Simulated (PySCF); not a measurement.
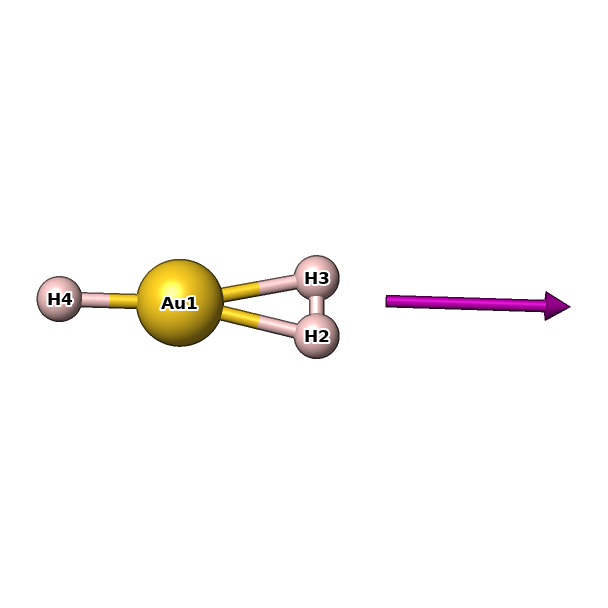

The arrow beside the molecule shows the direction of the dipole moment, from the negative to the positive end (its length means nothing). The species is neutral and a spin singlet. Computed geometry: PBE0/def2-TZVP with core potentials optimisation. Properties computed with RKS-based PBE0, Au def2-TZVP with ECP60, H def2-TZVP; scalar-relativistic core potentials; density fitting (PySCF 2.14.0).

**Estimate the dipole moment.**

2.73 D; it points from the side of H4 to the side of H2, H3 (the outermost atoms at the two ends).

The search tried a few shapes and spins; others may lie lower.

Run time: the PySCF run behind this (4 atoms in its input) took 6.5 s of wall time on 4 threads (processor not recorded).
